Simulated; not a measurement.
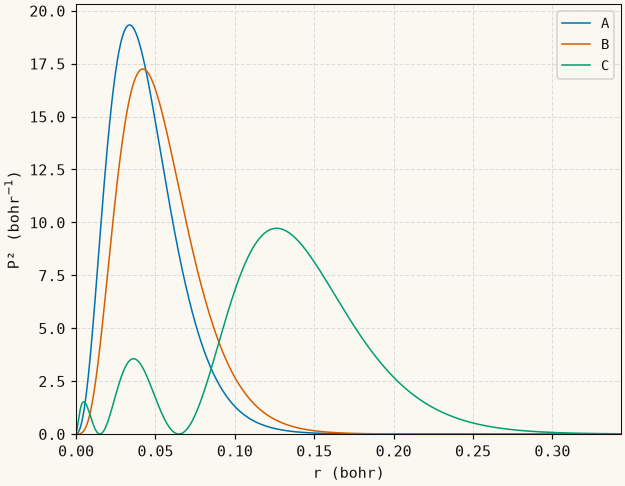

The plutonium ion Pu⁸²⁺; electrons: [Ne] 3s2. All numbers are computed, not measured: Dirac Kohn-Sham, PBEsol, spin-unpolarised, spherical densities, point nucleus (the in-house radial solver).

The plot shows the radial probability densities P² (large components) of 3s, 2p1/2 and 2p3/2.

Q: Which curve belongs to which orbital?

Answer: A is 2p1/2; B is 2p3/2; C is 3s. 2p1/2: outer maximum at 0.0330 bohr, ⟨r⟩ = 0.0435 bohr, 0 nodes, eigenvalue −30.24 keV; 2p3/2: outer maximum at 0.0421 bohr, ⟨r⟩ = 0.0537 bohr, 0 nodes, eigenvalue −25.85 keV; 3s: outer maximum at 0.126 bohr, ⟨r⟩ = 0.132 bohr, 2 nodes, eigenvalue −12.63 keV.

Timing: the run behind this took 0.08 s on one thread (processor not recorded).
